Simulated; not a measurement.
**A hypothetical structure for CrSeS**

This structure for CrSeS is made up. Its elements were placed in a known structure type with a cell scaled to their sizes. What cell does the guess relax to, and how far off was it?

Calculated with an electronic-structure code; DFT, PBE, plane-wave PAW, files of the set soft_1, scalar-relativistic, ferromagnetic start, cell and ions relaxed at zero pressure; PAW set soft_1, in the first sound run; inputs show where later runs differ.

### Step 1. Set-up

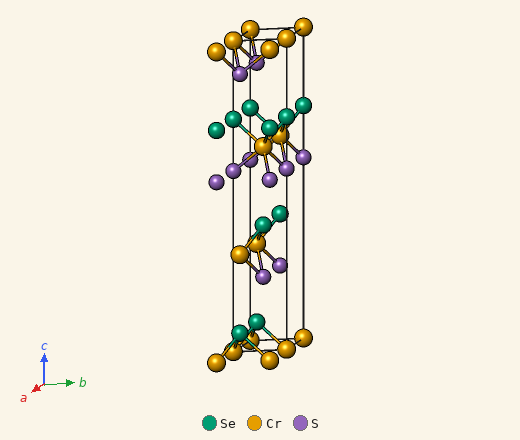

The starting structure, seen slightly off an axis (selenium teal, chromium orange, sulfur purple). 2×1×1 cells are drawn. This picture shows the conventional cell, with its axes. Bonds to atoms that aren't drawn are left out. Some periodic images of atoms are drawn too.

### Step 2. Relaxation of the guess

The guessed cell has no reason to be at equilibrium. It is relaxed with the atoms, within the space group of the guess.

File input.yaml:

```yaml
crystal:
  lattice:
    - [1.6685, 0.963308924, 6.513333333]
    - [-1.6685, 0.963308924, 6.513333333]
    - [0.0, -1.926617848, 6.513333333]
  atoms:
    - { symbol: Se, position: [0.74836666, 0.74836666, 0.74836666] }
    - { symbol: Cr, position: [0.00086666, 0.00086666, 0.00086666], spin: 3.0 }
    - { symbol: S, position: [0.581833327, 0.581833327, 0.581833327] }
magnetization:
  spin_polarized: true
kpoints:
  mp_grid: { grid: [9, 9, 9] }
scf:
  occupations: { method: fermi_dirac, width: 0.05 }
hamiltonian:
  xc: pbe
  pseudopotentials: { kind: paw, paw: { folder: soft_1 } }
relax:
  f_tol: 0.015
  max_steps: 70
  cell: {}
output:
  forces: true
  stress: true
```

On the command line:

```
$ dft run input.yaml --threads 4 --pin off --max-ram 8192MiB --backend cpu --events-out ev --progress --plain --runs-dir out
```

Numbers of over 12 decimals in the logs are rounded to 6 here.

The program printed:

```text
basis.fft_grid_basis auto: the FFT boxes are laid along the combinations [[1, 0, -1], [0, 1, -1], [0, 0, 1]] of the cell's own vectors, 3.337, 3.337 and 6.792 Å long. The dense box has 24×24×48 points. Along the cell's own vectors, as sized, it would have 48×48×48, 4.00 times as many. Of the 6 symmetry operations that the crystal satisfies within crystal.symmetry.tolerance (time reversal apart; of a slab, those that  [...]
Engine: dft, aarch64-unknown-linux-gnu
Pseudopotentials: kind: paw
Pseudopotential: Se, paw, valence charge 16, recommended cutoff 420 eV (normal), soft_1/Se.paw
Pseudopotential: Cr, paw, valence charge 14, recommended cutoff 420 eV (normal), soft_1/Cr.paw
Pseudopotential: S, paw, valence charge 6, recommended cutoff 420 eV (normal), soft_1/S.paw
Functional definition: PBE
  parameter kappa = 0.804
  parameter beta = 0.066725
  exchange = pbe_x(kappa = kappa, mu = beta*pi^2/3)
  correlation = pbe_c(beta = beta)
Crystal: 3 atoms, lattice volume = 62.813 Å³
Basis set: ecut = 420 eV, 1245 PW (Γ), FFT grids on a1−a3, a2−a3, a3, exchange–correlation on 48×48×96 points (8 copies of the dense FFT grid, shifted against one another)
Bands: 24, of which v1, the nominal top of the filled ones, is band 18 counted from 1 (17 counted from 0)
Symmetry: 6 space group operations
Space group: R3m (ITA 160), of the structure as read, at distance tolerance 4.0e-5 Å
Magnetic group: BNS 160.65 (UNI 1295), of the structure as read, at distance tolerance 4.0e-5 Å
k-points: 85 of 729 (time reversal used)
Non-local potential: Se, projectors of the file, l = 0: 2, l = 1: 2, l = 2: 3, l = 3: 1
Non-local potential: Cr, projectors of the file, l = 0: 3, l = 1: 2, l = 2: 3, l = 3: 1
Non-local potential: S, projectors of the file, l = 0: 2, l = 1: 2, l = 2: 1
PAW form: soft (Blöchl's): semilocal exchange-correlation on the pseudo side does not see the compensation charge
PAW one-centre angular grid: Se, 590 points (default); XC on 64 Gauss nodes
PAW one-centre angular grid: Cr, 590 points (default); XC on 64 Gauss nodes
PAW one-centre angular grid: S, 110 points (default); XC on 64 Gauss nodes
Initial density: superposition of atomic densities (chi_scale 0.1, normalization cell, long waves kept (reshape's long-wave potential 0.15 eV rms))
Starting moments: Σ|m| = 3 μB on 1 of 3 sites
Initial wavefunctions: pseudopotential atomic-orbital guess
Functional: x = pbe(κ = 0.804, μ = 0.219515), c = pbe(β = 0.066725)
SCF iter   1: F=—  HF=-9750.741138 eV  |F-HF|=—  |Δ(HF+E_count)|=         —  Δρ=3.44e-2 (↑3.44e-2 ↓2.99e-2)  dr2=4.44e0  dr2_m=1.40e-1  M=2.000 μB ∫|m|=2.989 μB  β_m=0.30  ethr=3.10e-3  ⟨swp⟩=6.3  Hψ=19221  notcnv=0
Mixer restart at iter 1: flushing history
preconditioner: auto → Kerker (q_TF=auto, 2.487 Å⁻¹)  [metal: Δε(μ)=0.005 eV  Ē_g=8.299 eV  σ=0.050 eV  W_gap=0.02  n_scr=16 (ndim 8)  ℏωp=19.9 eV  f_vac=0.025  D(μ)=2.43/eV (n_scr^D=22)]
spin=Collinear: Kerker preconditioning applied to the charge; magnetization (m = ρ↑ − ρ↓) channel mixes plain (no charge-response kernel on spin).
SCF iter   2: F=—  HF=-9750.322427 eV  |F-HF|=—  |Δ(HF+E_count)|=   4.19e-1  Δρ=2.20e-2 (↑2.20e-2 ↓2.19e-2)  dr2=2.54e0  dr2_m=7.07e-2  M=2.000 μB ∫|m|=3.030 μB  β_m=0.59  ethr=3.10e-3  ⟨swp⟩=2.1  Hψ=6466  notcnv=0  defer=160
SCF iter   3: F=—  HF=-9749.846266 eV  |F-HF|=—  |Δ(HF+E_count)|=   4.76e-1  Δρ=7.54e-3 (↑7.54e-3 ↓6.94e-3)  dr2=3.24e-1  dr2_m=2.49e-3  M=1.998 μB ∫|m|=3.058 μB  β_m=0.61  ethr=3.10e-3  ⟨swp⟩=2.6  Hψ=6289  notcnv=0  defer=160
SCF iter   4: F=—  HF=-9749.802746 eV  |F-HF|=—  |Δ(HF+E_count)|=   4.35e-2  Δρ=3.41e-3 (↑3.41e-3 ↓2.70e-3)  dr2=6.34e-2  dr2_m=8.64e-4  M=1.999 μB ∫|m|=3.082 μB  β_m=0.80  ethr=9.00e-4  ⟨swp⟩=2.2  Hψ=6749  notcnv=0  defer=164
SCF iter   5: F=—  HF=-9749.795877 eV  |F-HF|=—  |Δ(HF+E_count)|=         —  Δρ=1.43e-3 (↑1.32e-3 ↓1.43e-3)  dr2=1.06e-2  dr2_m=3.06e-5  M=2.000 μB ∫|m|=3.095 μB  β_m=0.80  ethr=1.76e-4  ⟨swp⟩=2.6  Hψ=5956  notcnv=0  defer=166
Mixer restart at iter 5: flushing history
SCF iter   6: F=—  HF=-9749.795985 eV  |F-HF|=—  |Δ(HF+E_count)|=   1.07e-4  Δρ=1.30e-3 (↑1.30e-3 ↓6.83e-4)  dr2=6.26e-3  dr2_m=1.80e-4  M=2.000 μB ∫|m|=3.110 μB  β_m=0.78  ethr=2.93e-5  ⟨swp⟩=2.0  Hψ=7832  notcnv=0  defer=166
SCF iter   7: F=—  HF=-9749.795985 eV  |F-HF|=—  |Δ(HF+E_count)|=   6.70e-7  Δρ=6.24e-4 (↑6.24e-4 ↓5.51e-4)  dr2=3.39e-3  dr2_m=4.24e-6  M=2.000 μB ∫|m|=3.105 μB  β_m=0.89  ethr=1.74e-5  ⟨swp⟩=2.0  Hψ=7635  notcnv=0  defer=166
SCF iter   8: F=—  HF=-9749.796305 eV  |F-HF|=—  |Δ(HF+E_count)|=   3.20e-4  Δρ=5.36e-4 (↑5.36e-4 ↓2.87e-4)  dr2=1.09e-3  dr2_m=3.33e-5  M=2.000 μB ∫|m|=3.111 μB  β_m=0.77  ethr=9.43e-6  ⟨swp⟩=2.0  Hψ=5739  notcnv=0  defer=166
SCF iter   9: F=—  HF=-9749.796273 eV  |F-HF|=—  |Δ(HF+E_count)|=   3.22e-5  Δρ=2.56e-4 (↑2.56e-4 ↓1.08e-4)  dr2=8.84e-5  dr2_m=4.50e-6  M=2.000 μB ∫|m|=3.109 μB  β_m=0.68  ethr=3.02e-6  ⟨swp⟩=2.0  Hψ=6914  notcnv=0  defer=166
SCF iter  10: F=—  HF=-9749.796326 eV  |F-HF|=—  |Δ(HF+E_count)|=   5.32e-5  Δρ=1.47e-4 (↑1.47e-4 ↓7.66e-5)  dr2=4.04e-5  dr2_m=8.38e-7  M=2.000 μB ∫|m|=3.110 μB  β_m=0.84  ethr=2.45e-7  ⟨swp⟩=2.9  Hψ=6978  notcnv=0  defer=166
SCF iter  11: F=—  HF=-9749.796353 eV  |F-HF|=—  |Δ(HF+E_count)|=   2.66e-5  Δρ=4.59e-5 (↑4.59e-5 ↓2.53e-5)  dr2=7.93e-6  dr2_m=1.02e-7  M=2.000 μB ∫|m|=3.110 μB  β_m=0.92  ethr=1.12e-7  ⟨swp⟩=2.1  Hψ=5212  notcnv=0  defer=166
SCF iter  12: F=—  HF=-9749.796353 eV  |F-HF|=—  |Δ(HF+E_count)|=   1.59e-7  Δρ=1.13e-5 (↑1.13e-5 ↓1.08e-5)  dr2=1.82e-6  dr2_m=2.11e-9  M=2.000 μB ∫|m|=3.110 μB  β_m=0.96  ethr=2.20e-8  ⟨swp⟩=2.1  Hψ=4661  notcnv=0  defer=166
SCF iter  13: F=—  HF=-9749.796353 eV  |F-HF|=—  |Δ(HF+E_count)|=   2.97e-7  Δρ=2.50e-5 (↑2.50e-5 ↓1.14e-5)  dr2=1.19e-6  dr2_m=2.97e-8  M=2.000 μB ∫|m|=3.110 μB  β_m=0.98  ethr=5.05e-9  ⟨swp⟩=2.1  Hψ=5160  notcnv=0  defer=166
SCF iter  14: F=—  HF=-9749.796353 eV  |F-HF|=—  |Δ(HF+E_count)|=   1.83e-7  Δρ=8.18e-6 (↑8.18e-6 ↓4.41e-6)  dr2=1.39e-7  dr2_m=2.52e-9  M=2.000 μB ∫|m|=3.110 μB  β_m=0.99  ethr=3.31e-9  ⟨swp⟩=2.0  Hψ=4868  notcnv=0  defer=166
SCF iter  15: F=—  HF=-9749.796353 eV  |F-HF|=—  |Δ(HF+E_count)|=   7.78e-9  Δρ=2.42e-6 (↑2.42e-6 ↓2.04e-6)  dr2=1.50e-8  dr2_m=7.96e-11  M=2.000 μB ∫|m|=3.110 μB  β_m=1.00  ethr=3.86e-10  ⟨swp⟩=2.1  Hψ=5414  notcnv=0  defer=166
SCF iter  16: F=-9749.796353 eV  HF=-9749.796353 eV  |F-HF|=7.19e-9  |Δ(HF+E_count)|=   8.36e-9  Δρ=1.51e-6 (↑1.51e-6 ↓8.86e-7)  dr2=8.85e-9  dr2_m=8.24e-11  M=2.000 μB ∫|m|=3.110 μB  ethr=4.18e-11  ⟨swp⟩=2.0  Hψ=12880  notcnv=0
[...]
relax step  12: F+E_penalty+E_count = -9750.61872734 eV  Δ(F+E_penalty+E_count) = +3.148e-5 eV  max|allowed force component| = 8.813e-3 eV/Å  Δτ_max = 0.0140 Å  P = +0.022 GPa  Ω = 61.054 Å³  energy of the carried Pulay correction = -2.867e-4 eV  (11 SCF iters, dr2 threshold 3.09e-8 eV, accepted)
relax step  13: F+E_penalty+E_count = -9750.61872304 eV  Δ(F+E_penalty+E_count) = +4.308e-6 eV  max|allowed force component| = 1.256e-3 eV/Å  Δτ_max = 0.0008 Å  P = +0.001 GPa  Ω = 61.100 Å³  energy of the carried Pulay correction = -2.963e-4 eV  (8 SCF iters, dr2 threshold 6.85e-9 eV, accepted)
relax step  14: F+E_penalty+E_count = -9750.61870191 eV  Δ(F+E_penalty+E_count) = +2.113e-5 eV  max|allowed force component| = 1.294e-3 eV/Å  Δτ_max = 0.0025 Å  P = -0.000 GPa  Ω = 61.210 Å³  energy of the carried Pulay correction = -3.195e-4 eV  (11 SCF iters, accepted)
iter 1 solved again at ethr=6.16e-7 eV; its pass at ethr=3.10e-3 eV (dr2=2.22e-4 eV) is discarded
SCF iter   1: F=—  HF=-9750.611995 eV  |F-HF|=—  |Δ(HF+E_count)|=         —  Δρ=3.22e-4 (↑3.22e-4 ↓3.22e-4)  dr2=7.28e-6  dr2_m=2.90e-13  M=0.000 μB ∫|m|=0.000 μB  β_m=0.65  ethr=6.16e-7  ⟨swp⟩=3.6  Hψ=30858  notcnv=0
preconditioner: auto → none  [insulator: Δε(μ)=0.712 eV  Ē_g=8.738 eV  σ=0.050 eV  W_gap=1.00  n_scr=16 (ndim 8)  ℏωp=20.1 eV  f_vac=0.191  D(μ)=0.00/eV (n_scr^D=0)  ε∞_Penn≈6.3]
SCF iter   2: F=—  HF=-9750.618074 eV  |F-HF|=—  |Δ(HF+E_count)|=   6.08e-3  Δρ=1.16e-4 (↑1.16e-4 ↓1.16e-4)  dr2=5.31e-6  dr2_m=8.10e-14  M=0.000 μB ∫|m|=0.000 μB  β_m=0.44  ethr=2.02e-8  ⟨swp⟩=3.0  Hψ=7274  notcnv=0
SCF iter   3: F=—  HF=-9750.618375 eV  |F-HF|=—  |Δ(HF+E_count)|=   3.01e-4  Δρ=9.58e-5 (↑9.58e-5 ↓9.57e-5)  dr2=7.39e-7  dr2_m=4.66e-14  M=0.000 μB ∫|m|=0.000 μB  β_m=0.46  ethr=1.47e-8  ⟨swp⟩=2.0  Hψ=5182  notcnv=0
SCF iter   4: F=—  HF=-9750.619084 eV  |F-HF|=—  |Δ(HF+E_count)|=   7.09e-4  Δρ=3.32e-5 (↑3.32e-5 ↓3.32e-5)  dr2=7.36e-8  dr2_m=2.10e-14  M=0.000 μB ∫|m|=0.000 μB  β_m=0.54  ethr=2.05e-9  ⟨swp⟩=2.1  Hψ=5636  notcnv=0
SCF iter   5: F=—  HF=-9750.619181 eV  |F-HF|=—  |Δ(HF+E_count)|=   9.68e-5  Δρ=6.96e-6 (↑6.96e-6 ↓6.96e-6)  dr2=3.55e-8  dr2_m=3.81e-15  M=0.000 μB ∫|m|=0.000 μB  β_m=0.48  ethr=2.05e-10  ⟨swp⟩=2.8  Hψ=6116  notcnv=0
SCF iter   6: F=—  HF=-9750.619185 eV  |F-HF|=—  |Δ(HF+E_count)|=   4.05e-6  Δρ=1.92e-6 (↑1.91e-6 ↓1.92e-6)  dr2=1.04e-8  dr2_m=2.00e-15  M=0.000 μB ∫|m|=0.000 μB  β_m=0.50  ethr=9.86e-11  ⟨swp⟩=2.0  Hψ=5338  notcnv=0
SCF iter   7: F=—  HF=-9750.619185 eV  |F-HF|=—  |Δ(HF+E_count)|=   1.54e-7  Δρ=8.25e-7 (↑8.24e-7 ↓8.25e-7)  dr2=2.77e-9  dr2_m=7.47e-16  M=0.000 μB ∫|m|=0.000 μB  β_m=0.55  ethr=2.90e-11  ⟨swp⟩=2.0  Hψ=5376  notcnv=0
SCF iter   8: F=—  HF=-9750.619037 eV  |F-HF|=—  |Δ(HF+E_count)|=   1.48e-4  Δρ=1.24e-6 (↑1.24e-6 ↓1.24e-6)  dr2=4.00e-9  dr2_m=1.74e-16  M=0.000 μB ∫|m|=0.000 μB  β_m=0.55  ethr=7.70e-12  ⟨swp⟩=4.2  Hψ=8694  notcnv=0
SCF iter   9: F=—  HF=-9750.619037 eV  |F-HF|=—  |Δ(HF+E_count)|=   9.33e-9  Δρ=1.07e-6 (↑1.07e-6 ↓1.07e-6)  dr2=2.96e-9  dr2_m=7.93e-17  M=0.000 μB ∫|m|=0.000 μB  β_m=0.78  ethr=7.70e-12  ⟨swp⟩=2.0  Hψ=4674  notcnv=0
SCF iter  10: F=—  HF=-9750.619037 eV  |F-HF|=—  |Δ(HF+E_count)|=   2.04e-8  Δρ=5.91e-7 (↑5.91e-7 ↓5.91e-7)  dr2=9.92e-10  dr2_m=4.63e-18  M=0.000 μB ∫|m|=0.000 μB  β_m=0.73  ethr=7.70e-12  ⟨swp⟩=2.0  Hψ=5550  notcnv=0
SCF iter  11: F=—  HF=-9750.619037 eV  |F-HF|=—  |Δ(HF+E_count)|=   7.35e-9  Δρ=2.56e-7 (↑2.56e-7 ↓2.56e-7)  dr2=2.47e-10  dr2_m=3.44e-19  M=-0.000 μB ∫|m|=0.000 μB  β_m=0.86  ethr=2.75e-12  ⟨swp⟩=2.0  Hψ=5602  notcnv=0
SCF iter  12: F=—  HF=-9750.619037 eV  |F-HF|=—  |Δ(HF+E_count)|=  6.06e-10  Δρ=2.07e-7 (↑2.07e-7 ↓2.07e-7)  dr2=1.24e-10  dr2_m=1.57e-19  M=0.000 μB ∫|m|=0.000 μB  β_m=0.83  ethr=1.00e-12  ⟨swp⟩=2.0  Hψ=4800  notcnv=0
SCF iter  13: F=—  HF=-9750.619037 eV  |F-HF|=—  |Δ(HF+E_count)|=  8.95e-10  Δρ=6.40e-8 (↑6.40e-8 ↓6.40e-8)  dr2=1.58e-11  dr2_m=2.01e-19  M=-0.000 μB ∫|m|=0.000 μB  β_m=0.76  ethr=1.00e-12  ⟨swp⟩=2.0  Hψ=5370  notcnv=0
SCF iter  14: F=—  HF=-9750.619037 eV  |F-HF|=—  |Δ(HF+E_count)|=  8.19e-11  Δρ=8.31e-8 (↑8.31e-8 ↓8.31e-8)  dr2=3.15e-11  dr2_m=2.81e-20  M=0.000 μB ∫|m|=0.000 μB  β_m=0.79  ethr=1.00e-12  ⟨swp⟩=1.2  Hψ=4148  notcnv=0
SCF iter  15: F=-9750.619037 eV  HF=-9750.619037 eV  |F-HF|=1.82e-12  |Δ(HF+E_count)|=  7.28e-12  Δρ=1.52e-8 (↑1.52e-8 ↓1.52e-8)  dr2=1.05e-12  dr2_m=2.22e-21  M=0.000 μB ∫|m|=0.000 μB  ethr=1.00e-12  ⟨swp⟩=5.0  Hψ=16776  notcnv=0
the starting moments were not kept: the SCF closed with an absolute magnetisation of 7.6e-11 μB, where they sum to 3 μB in size (1 site). That is at most 0.1 of that sum. Measured as dr2_m measures the in/out step, that magnetisation stands 0 eV from none, at or under the dr2_threshold of 3.0e-11 eV: it is no larger than a step whose dr2_m would equal this threshold.
SCF 15 converged in 15 iterations: F = -9750.619037 eV  dr2 = 1.05e-12
relax step  15: F+E_penalty+E_count = -9750.61903725 eV  Δ(F+E_penalty+E_count) = -3.353e-4 eV  max|allowed force component| = 1.255e-3 eV/Å  Δτ_max = 0.0000 Å  P = -0.000 GPa  Ω = 61.210 Å³  stress off target by 6.12e-3 GPa  SCF on the basis re-selected at this cell (its energy is not comparable with the rows above)  (15 SCF iters)
basis re-selected at this cell: Δ(F+E_penalty+E_count) = -3.353e-4 eV, ΔP = +0.000 GPa vs the last step (what re-selecting the basis moved, of the pressure what is left beyond the Pulay correction that the steps carried, after the strain that the cell walked since its last selection, with what the two solves' SCF thresholds leave and, on support functions, any second-order correction that the steps lacked; it is no m [...]
SCF converged after 15 iterations
Magnetization: 0.0000 μB (18.0000 up, 18.0000 down)
Absolute magnetization: 0.0000 μB (∫|ρ↑−ρ↓|, with the PAW one-centre terms)
Spin contamination: 0.0000 ħ² per cell (⟨S²⟩ above its minimum at these occupations)
Per-site moments (μB) at R_I (Å): [(-1.9210253661623668e-11, 0.999293), (3.320190852701463e-11, 0.948905), (-4.8653267355984305e-12, 0.948905)]
Free energy (F): -9750.619037 eV
Harris-Foulkes:  -9750.619037 eV  (|F-HF|=1.82e-12)
Internal energy: -9750.619010 eV  (E = F + TS)
E sigma→0 (E₀):  -9750.619024 eV
Entropy (-TS):   -0.000027 eV (-0.009 meV/atom)
Fermi energy:    8.427589 eV
--- Per-component energies (eV) ---
  E_band       = -678.054898
  E_kinetic    = 520.539951
  E_local      = -6689.000252  (includes V_loc(G=0)·N_el)
  E_nonlocal   = -277.780510
  E_hartree    = 3278.566100
  E_xc         = -290.493000
  E_vxc        = -321.420942  (∫ρ·V_xc dr)
  E_paw        = -3957.151027  (= ΣΔE_a)
  E_vpaw       = -467.525769  (= ΣTr[D̂ρ^β])
  E_aug_tail   = 0.000482  (compensation charges beyond the density's cutoff)
  E_ewald      = -2335.300753
  E_smearing   = -0.000027  (= −TS)
  E_closure    = 0.000000  (closes the sum)
  Σ components = -9750.619037   (vs F -9750.619037, Δ=0.00e0)
--- Forces (eV/Å), atoms counted from 1 ---
  atom   1  Se     0.00000000     0.00000000    -0.00057029
  atom   2  Cr    -0.00000000    -0.00000000     0.00125576
  atom   3  S     -0.00000000    -0.00000000    -0.00068455
  max |Σ_I F_I| component: 9.16e-7 eV/Å
--- Stress (GPa, compression-positive) ---
       -0.003160       0.000000       0.000000
        0.000000      -0.003160       0.000000
        0.000000       0.000000       0.006117
  P = ⅓ Tr σ = -0.0001 GPa (-0.001 kbar)
--- Relaxed structure (13 steps of the walk, 13 accepted, 2 SCFs on fresh bases) ---
  F+E_penalty+E_count = -9750.61903725 eV   max|allowed force component| = 1.255e-3 eV/Å   (the final SCF, on the basis selected at the relaxed cell)
  cell:  # Å, volume = 61.2103 Å³
    - [1.563624, 0.902759, 7.227189]
    - [-1.563624, 0.902759, 7.227189]
    - [1.574856981202181e-17, -1.805518, 7.227189]
  atoms:
    - { symbol: Se, position: [0.737489, 0.737489, 0.737489] }
    - { symbol: Cr, position: [-0.00367263, -0.00367263, -0.00367263] }
    - { symbol: S, position: [0.597251, 0.597251, 0.597251] }
```

Wall time 2.4 min (4 threads of Arm Neoverse V1, shared host); peak memory 0.52 GiB.

Step by step:

| step | energy less that of the first step (eV) | largest force component (eV/Å) | pressure (GPa) | volume (Å³) |
| --- | --- | --- | --- | --- |
| 1 | 0.0000 | 2.2438 | -6.10 | 62.81 |
| 2 | -0.3474 | 0.7418 | -0.63 | 63.17 |
| 3 | -0.6475 | 0.7694 | -5.85 | 59.59 |
| 4 | -0.7968 | 0.6496 | 0.58 | 54.24 |
| 5 | -0.8124 | 0.3464 | -0.29 | 55.97 |
| 6 | -0.8173 | 0.1764 | 0.68 | 57.05 |
| 7 | -0.8217 | 0.0224 | 0.10 | 58.31 |
| 8 | -0.8223 | 0.0097 | 0.10 | 59.22 |
| 9 | -0.8223 | 0.0025 | 0.01 | 59.70 |
| 10* | -0.8222 | 0.0024 | 0.05 | 59.70 |
| 11 | -0.8224 | 0.0098 | 0.07 | 60.43 |
| 12 | -0.8224 | 0.0088 | 0.02 | 61.05 |
| 13 | -0.8224 | 0.0013 | 0.00 | 61.10 |
| 14 | -0.8223 | 0.0013 | 0.00 | 61.21 |
| 15* | -0.8227 | 0.0013 | 0.00 | 61.21 |

Relaxation steps marked * repeat the geometry before them on a plane-wave basis chosen anew for their cell, so energy and pressure can jump there.

The run keeps the 6 symmetry operations that it works with, so distortions that break them were not tested.

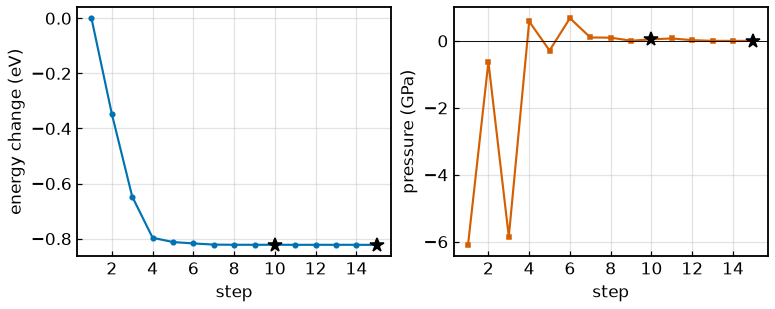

Energy and pressure along the relaxation. Stars mark steps on a basis chosen anew.

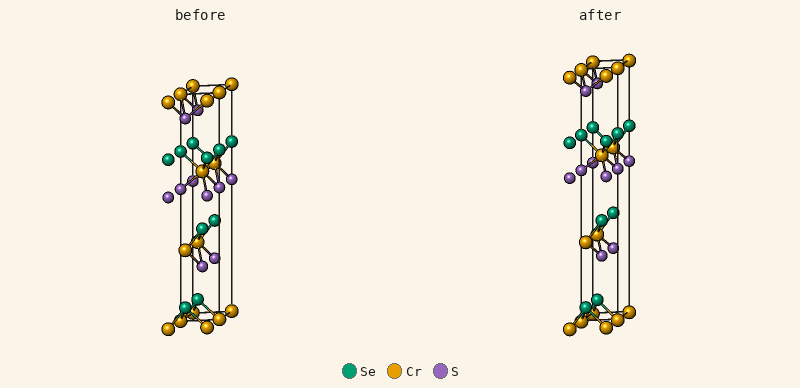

The structure before and after the relaxation, drawn at the same scale. Bonds to atoms that aren't drawn are left out.

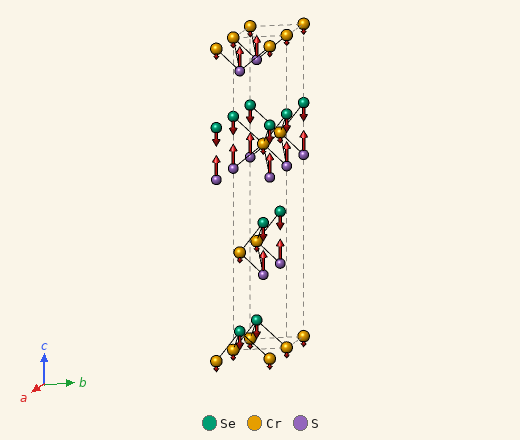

Displacements in the relaxation, exaggerated, measured against the changing cell; the longest in the cell stands for 0.33 Å. Bonds to atoms that aren't drawn are left out. 2×1×1 conventional cells are drawn. Some periodic images of atoms are drawn too.

```csv
"conventional cell, symmetrised",before,after,change
a (Å),3.337,3.127,-6.3 %
b (Å),3.337,3.127,-6.3 %
c (Å),19.540,21.682,+11.0 %
volume (Å³/atom),20.94,20.40,-2.6 %
```

The atoms that moved most (Å, as changes of fractional coordinates times the final cell):

```csv
atom,dx,dy,dz,length
S3,0.000,0.000,0.334,0.334
Se1,0.000,0.000,-0.236,0.236
Cr2,0.000,0.000,-0.098,0.098
```

The relaxed structure:

```
Se Cr S
1.0
     1.56362    0.90276    7.22719
    -1.56362    0.90276    7.22719
     0.00000   -1.80552    7.22719
Se Cr S
1 1 1
Direct
  0.73749 0.73749 0.73749
  0.99633 0.99633 0.99633
  0.59725 0.59725 0.59725
```

This step gave:

```
free energy         : -9750.6190 eV
Fermi energy        : 8.428 eV
gap by band count   : 0.7119 eV
electrons           : 36
symmetry operations : 6
pressure            : -6.75e-5 GPa
```

The shortest distance of each pair, which need not be the same contact before and after:

| pair | guess (Å) | relaxed (Å) |
| --- | --- | --- |
| Cr–S | 2.553 | 2.300 |
| Cr–Se | 2.491 | 2.423 |
| S–Se | 3.254 | 3.041 |
| Se–Se | 3.337 | 3.127 |
| Cr–Cr | 3.337 | 3.127 |

The relaxation ends with a largest force component of 0.0013 eV/Å and a pressure of 0.00 GPa. The starting moments have collapsed: the run ends non-magnetic.

(Continued in part 2 of 2.)

[Logs are printed without paths, hosts, clocks, repeated set-up lines and the standing remarks that a program may print on its own settings, such as how far it seeks lower states.]

[Hosts, paths, dates, database ids (printed as entryN), source tags and the programs' standing remarks are cut or masked in the printed files.]
